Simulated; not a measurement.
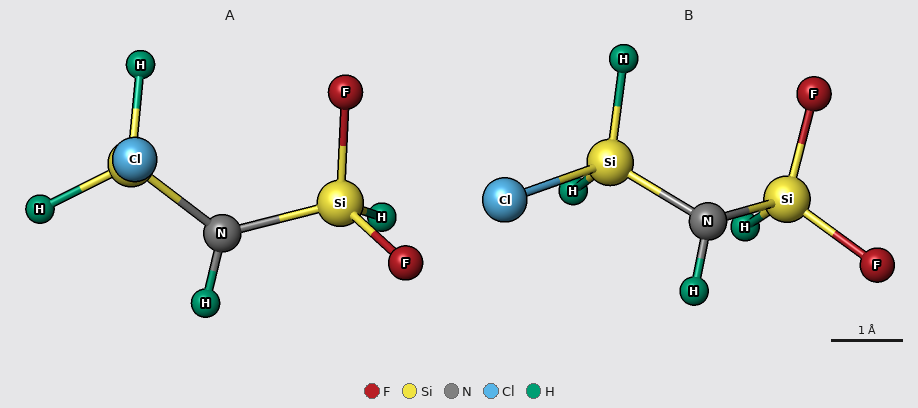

Two geometries of Si$_{2}$NH$_{4}$ClF$_{2}$ (coarse preliminary run), drawn at one scale. One is the start of a relaxation, the other its converged end. A ball-and-stick model, seen at a tilt.

Theory: RKS PBE-D4/def2-SVP. Settings: force threshold 0.03 eV/Å; at most 200 steps.

Which geometry has the lower energy?

Answer. Structure A is the relaxed one. The start comes from a force field. The atom that moves furthest after the best rigid fit is the Cl atom (1.57 Å). By element the largest moves are Cl 1.57 Å, H 1.40 Å, N 1.15 Å, F 0.80 Å, Si 0.28 Å. Among the contacts that change: Si–Si 2.699 → 3.113 Å, N–Si 1.665 → 1.754 Å, F–Si 1.539 → 1.628 Å, H–Si 1.454 → 1.497 Å. Among the angles between lasting bonds that change: Si–N–Si 105.7° → 126.9°, Si–N–H 108.5° → 116.8°, F–Si–N 104.9° → 112.0°. Over 23 accepted moves (25 points after the start) the energy falls by 21.2 kcal/mol. The largest force component goes from 3.2 to 0.024 eV/Å. The line search rejected the trial steps at points 20, 23 of the run, counted from 0. The forces were under the threshold at step 14 (counted from 0), but the run went on from there.

Cost: the run behind this (10 atoms in its input) needed 38 s of wall time on 4 threads of Arm Neoverse V1. Launch command: `dft run in.yaml --threads 4 --pin off --events-out ev --progress --plain --max-ram 10444MiB`. The host was shared, so the time is rough. The program was a development build.
